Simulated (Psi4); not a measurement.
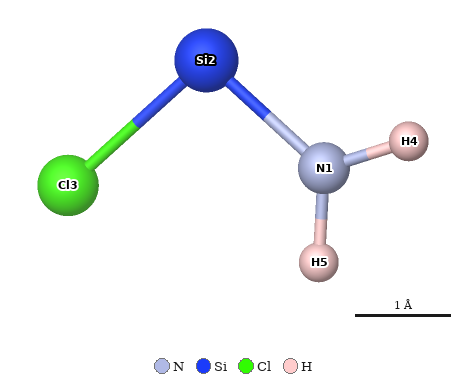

Figure 1. The input geometry (ball-and-stick view, seen at a tilt; atoms are numbered from 1 in the order of the input).

## Property calculation, with input and output: SiNH2Cl

The run: property calculation of SiNH2Cl. Method and program: PBE0/cc-pVDZ, RKS (Psi4 1.11).

The geometry comes from this level: PBE0-D4/def2-TZVP.

## Input (clh2nsi.py)
```python
import psi4

psi4.set_memory(1600000000)
psi4.set_num_threads(1)
psi4.set_output_file('output.dat', False)

molecule = psi4.geometry("""
N     -0.148200     0.583400    -0.233900
Si    -0.116200    -0.341800     1.192600
Cl     0.649000    -2.124500     0.377300
H     -0.473300     1.538600    -0.227400
H      0.138600     0.270600    -1.150000
symmetry c1
""")

psi4.set_options({
    'puream': True,
    'scf_type': 'pk',
    'dft_radial_points': 99,
    'dft_spherical_points': 590,
})

result, w = psi4.energy("pbe0/cc-pVDZ", return_wfn=True)
psi4.oeprop(w, "DIPOLE", "QUADRUPOLE", "MULLIKEN_CHARGES", "LOWDIN_CHARGES")
print('E =', round(result, 9))
for k, v in sorted(psi4.core.scalar_variables().items()):
    print(f'{k:45s} {v:18.10f}')
```

Command:
```bash
python clh2nsi.py
```

## Output
```
Psi4 1.11 release

   => Loading Basis Set <=

    Name: CC-PVDZ
    Role: ORBITAL
    Keyword: BASIS

         ---------------------------------------------------------
                                   SCF
                              RKS Reference
                        1 Threads,   1525 MiB Core
         ---------------------------------------------------------

  ==> Geometry <==

    Molecular point group: c1
    Full point group: C1

    Geometry (in Angstrom), charge = 0, multiplicity = 1:

       Center              X                  Y                   Z               Mass
    ------------   -----------------  -----------------  -----------------  -----------------
         N           -0.363882885511     1.518770799749    -0.764461603631    14.003074004430
         SI          -0.331882885511     0.593570799749     0.662038396369    27.976926534650
         CL           0.433317114489    -1.189129200251    -0.153261603631    34.968852682000
         H           -0.688982885511     2.473970799749    -0.757961603631     1.007825032230
         H           -0.077082885511     1.205970799749    -1.680561603631     1.007825032230

  Running in c1 symmetry.

  Rotational constants: A =      0.66028  B =      0.15272  C =      0.12403 [cm^-1]
  Rotational constants: A =  19794.80947  B =   4578.29043  C =   3718.29546 [MHz]
  Nuclear repulsion =  131.390318799166209

  Charge       = 0
  Multiplicity = 1
  Electrons    = 40
  Nalpha       = 20
  Nbeta        = 20

  ==> Algorithm <==

  SCF Algorithm Type is PK.
  DIIS enabled.
  MOM disabled.
  Fractional occupation disabled.
  Guess Type is SAD.
  Energy threshold   = 1.00e-06
  Density threshold  = 1.00e-06
  Integral threshold = 1.00e-12

  ==> Primary Basis <==

  Basis Set: CC-PVDZ
    Blend: CC-PVDZ
    Number of shells: 28
    Number of basis functions: 60
    Number of Cartesian functions: 63
    Spherical Harmonics?: true
    Max angular momentum: 2

  ==> DFT Potential <==

   => LibXC <=

    Version 7.1.2

   => Composite Functional: PBE0 <=

    PBE0 Hyb-GGA Exchange-Correlation Functional

    Deriv               =              1
    GGA                 =           TRUE
    Meta                =          FALSE

    Exchange Hybrid     =           TRUE
    MP2 Hybrid          =          FALSE

   => Exchange Functionals <=

    0.7500   Perdew, Burke & Ernzerhof

   => Exact (HF) Exchange <=

    0.2500               HF

   => Correlation Functionals <=

    1.0000   Perdew, Burke & Ernzerhof

   => LibXC Density Thresholds  <==

    XC_HYB_GGA_XC_PBEH:  1.00E-15

   => Molecular Quadrature <=

    Radial Scheme          =       TREUTLER
    Pruning Scheme         =           NONE
    Nuclear Scheme         =       TREUTLER

    Blocking Scheme        =         OCTREE
    BS radius alpha        =              1
    Pruning alpha          =              1
    Radial Points          =             99
    Spherical Points       =            590
    Total Points           =         275875
    Total Blocks           =           2049
    Max Points             =            256
    Max Functions          =             60
    Weights Tolerance      =       1.00E-15

  ==> Integral Setup <==

  Using in-core PK algorithm.
   Calculation information:
      Number of atoms:                   5
      Number of AO shells:              28
      Number of primitives:            132
      Number of atomic orbitals:        63
      Number of basis functions:        60

      Integral cutoff                 1.00e-12
      Number of threads:                 1

  Performing in-core PK
  Using 3350730 doubles for integral storage.
  We computed 81928 shell quartets total.
  Whereas there are 82621 unique shell quartets.

  ==> DiskJK: Disk-Based J/K Matrices <==

    J tasked:                  Yes
    K tasked:                  Yes
    wK tasked:                  No
    Memory [MiB]:              697
    Schwarz Cutoff:          1E-12

  Cached 100.0% of DFT collocation blocks in 0.437 [GiB].

  Minimum eigenvalue in the overlap matrix is 1.7972857354E-02.
  Reciprocal condition number of the overlap matrix is 4.0786656569E-03.
    Using symmetric orthogonalization.

  ==> Pre-Iterations <==

  SCF Guess: Superposition of Atomic Densities via on-the-fly atomic UHF (no occupation information).

   -------------------------
    Irrep   Nso     Nmo
   -------------------------
     A         60      60
   -------------------------
    Total      60      60
   -------------------------

  ==> Iterations <==

                        Total Energy        Delta E     RMS |[F,P]|

   @RKS iter SAD:  -804.96611063869682   -8.04966e+02   0.00000e+00
   @RKS iter   1:  -805.15818080093845   -1.92070e-01   1.14715e-02 DIIS/ADIIS
   @RKS iter   2:  -804.66890393842527    4.89277e-01   1.86512e-02 DIIS/ADIIS
   @RKS iter   3:  -805.35747514976606   -6.88571e-01   1.94954e-03 DIIS/ADIIS
   @RKS iter   4:  -805.36669749948999   -9.22235e-03   6.01949e-04 DIIS/ADIIS
   @RKS iter   5:  -805.36743092156973   -7.33422e-04   1.50412e-04 DIIS/ADIIS
   @RKS iter   6:  -805.36748273527462   -5.18137e-05   4.49748e-05 DIIS
   @RKS iter   7:  -805.36748724849804   -4.51322e-06   6.95398e-06 DIIS
   @RKS iter   8:  -805.36748734783475   -9.93367e-08   1.27836e-06 DIIS
   @RKS iter   9:  -805.36748735201252   -4.17776e-09   2.26827e-07 DIIS
  Energy and wave function converged.

  ==> Post-Iterations <==

   Electrons on quadrature grid:
      Ntotal   =   40.0000000204 ; deviation = 2.042e-08

    Orbital Energies [Eh]
    ---------------------

    Doubly Occupied:

       1A   -101.693500     2A    -66.302264     3A    -14.407557
       4A     -9.511331     5A     -7.242587     6A     -7.238468
       7A     -7.237295     8A     -5.366468     9A     -3.701377
      10A     -3.700300    11A     -3.695853    12A     -0.902398
      13A     -0.828051    14A     -0.540973    15A     -0.532980
      16A     -0.410732    17A     -0.351689    18A     -0.332885
      19A     -0.307175    20A     -0.258317

    Virtual:

      21A     -0.050843    22A      0.021519    23A      0.061293
      24A      0.117104    25A      0.123236    26A      0.252859
      27A      0.310908    28A      0.311612    29A      0.344151
      30A      0.362456    31A      0.387783    32A      0.429688
      33A      0.431995    34A      0.546786    35A      0.599790
      36A      0.604928    37A      0.641398    38A      0.690881
      39A      0.708356    40A      0.748615    41A      0.760210
      42A      0.782362    43A      0.803797    44A      0.862691
      45A      0.872086    46A      0.962640    47A      1.037145
      48A      1.130448    49A      1.222718    50A      1.289963
      51A      1.494994    52A      1.620081    53A      1.755918
      54A      2.004978    55A      2.065219    56A      2.104936
      57A      2.230087    58A      2.442504    59A      2.781310
      60A      2.893367

    Final Occupation by Irrep:
              A
    DOCC [    20 ]
    NA   [    20 ]
    NB   [    20 ]

  @RKS Final Energy:  -805.36748735201252

   => Energetics <=

    Nuclear Repulsion Energy =            131.3903187991662094
    One-Electron Energy =               -1374.1440474771923164
    Two-Electron Energy =                 480.0952556298818763
    DFT Exchange-Correlation Energy =     -42.7090143038682371
    Empirical Dispersion Energy =           0.0000000000000000
    VV10 Nonlocal Energy =                  0.0000000000000000
    Total Energy =                       -805.3674873520125175

Computation Completed

Properties will be evaluated at   0.000000,   0.000000,   0.000000 [a0]

Properties computed using the SCF density matrix

 Multipole Moments:

 ------------------------------------------------------------------------------------
     Multipole            Electronic (a.u.)      Nuclear  (a.u.)        Total (a.u.)
 ------------------------------------------------------------------------------------

 L = 1.  Multiply by 2.5417464519 to convert [e a0] to [Debye]
 Dipole X            :          0.8906628           -1.1210147           -0.2303519
 Dipole Y            :         -3.5352927            4.5469305            1.0116378
 Dipole Z            :          1.5586082           -2.1290867           -0.5704785
 Magnitude           :                                                    1.1840264

 ------------------------------------------------------------------------------------

	total time  =          8 seconds =       0.13 minutes

Properties will be evaluated at   0.000000,   0.000000,   0.000000 [a0]
OEProp: No title given, name of density matrix used for the following properties is 'SCF density'

 Multipole Moments:

 ------------------------------------------------------------------------------------
     Multipole            Electronic (a.u.)      Nuclear  (a.u.)        Total (a.u.)
 ------------------------------------------------------------------------------------

 L = 1.  Multiply by 2.5417464519 to convert [e a0] to [Debye]
 Dipole X            :          0.8906628           -1.1210147           -0.2303519
 Dipole Y            :         -3.5352927            4.5469305            1.0116378
 Dipole Z            :          1.5586082           -2.1290867           -0.5704785
 Magnitude           :                                                    1.1840264

 L = 2.  Multiply by 1.3450342976 to convert [e a0^2] to [Debye ang]
 Quadrupole XX       :        -45.5225598           21.9318562          -23.5907037
 Quadrupole XY       :         60.9798678          -61.3637517           -0.3838839
 Quadrupole XZ       :          6.3073273           -5.7353705            0.5719568
 Quadrupole YY       :       -209.5061601          188.1686861          -21.3374740
 Quadrupole YZ       :         10.2916889          -12.2467174           -1.9550285
 Quadrupole ZZ       :        -73.2319750           50.0843509          -23.1476242
 Traceless XX        :         63.8976718          -64.7964415           -0.8987697
 Traceless YY        :       -100.0859284          101.4403884            1.3544600
 Traceless ZZ        :         36.1882566          -36.6439469           -0.4556903

 ------------------------------------------------------------------------------------
  Mulliken Charges: (a.u.)
   Center  Symbol    Alpha    Beta     Spin     Total
       1     N     3.62546  3.62546  0.00000 -0.25091
       2    SI     6.85460  6.85460  0.00000  0.29080
       3    CL     8.64079  8.64079  0.00000 -0.28157
       4     H     0.43801  0.43801  0.00000  0.12399
       5     H     0.44115  0.44115  0.00000  0.11769

   Total alpha = 20.00000, Total beta = 20.00000, Total charge =  0.00000

  Lowdin Charges: (a.u.)
   Center  Symbol    Alpha    Beta     Spin     Total
       1     N     3.53676  3.53676  0.00000 -0.07352
       2    SI     6.97207  6.97207  0.00000  0.05586
       3    CL     8.54407  8.54407  0.00000 -0.08815
       4     H     0.47173  0.47173  0.00000  0.05654
       5     H     0.47536  0.47536  0.00000  0.04927

  Total alpha = 20.00000, Total beta = 20.00000, Total charge =  0.00000
```

## Standard output
```
E = -805.367487352
CURRENT ENERGY                                   -805.3674873520
CURRENT REFERENCE ENERGY                         -805.3674873520
DD SOLVATION ENERGY                                 0.0000000000
DFT FUNCTIONAL TOTAL ENERGY                      -805.3674873520
DFT TOTAL ENERGY                                 -805.3674873520
DFT VV10 ENERGY                                     0.0000000000
DFT XC ENERGY                                     -42.7090143039
GRID ELECTRONS ALPHA                               20.0000000102
GRID ELECTRONS BETA                                20.0000000102
GRID ELECTRONS TOTAL                               40.0000000204
NUCLEAR REPULSION ENERGY                          131.3903187992
ONE-ELECTRON ENERGY                             -1374.1440474772
PCM POLARIZATION ENERGY                             0.0000000000
PE ENERGY                                           0.0000000000
SCF ITERATION ENERGY                             -805.3674873520
SCF ITERATIONS                                      9.0000000000
SCF TOTAL ENERGY                                 -805.3674873520
TWO-ELECTRON ENERGY                               480.0952556299
XC GRID RADIAL POINTS                              99.0000000000
XC GRID SPHERICAL POINTS                          590.0000000000
XC GRID TOTAL POINTS                           275875.0000000000
```

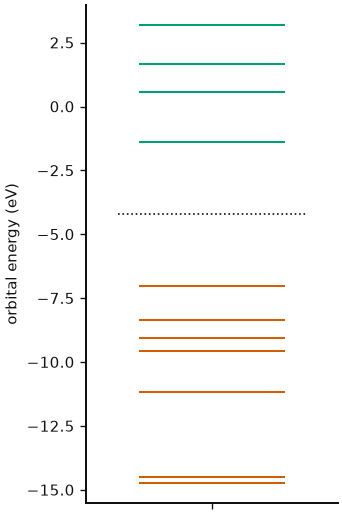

Figure 2. Orbital energies near the frontier; the dotted line parts filled from empty levels, and levels within 0.02 eV of each other stand side by side. Highest filled −7.03 eV, lowest empty −1.38 eV, 5.65 eV apart.

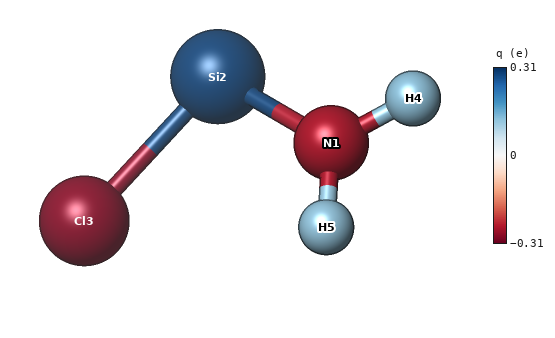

Figure 3. Mulliken charges, as the colour of each atom (ball-and-stick view, seen at a tilt; atoms are numbered from 1 in the order of the input). By element: N −0.25, Si +0.29, Cl −0.28 and H +0.12 e.

## Key numbers

```tsv
quantity	value
outcome	converged
total energy	−805.367487 hartree
basis functions	60
HOMO	−7.03 eV
LUMO	−1.38 eV
dipole moment	3.01 D
hardware	1 thread of Intel Xeon (Granite Rapids), 64 GiB of memory available, shared host
wall time	8.7 s
peak memory	0.79 GiB
```
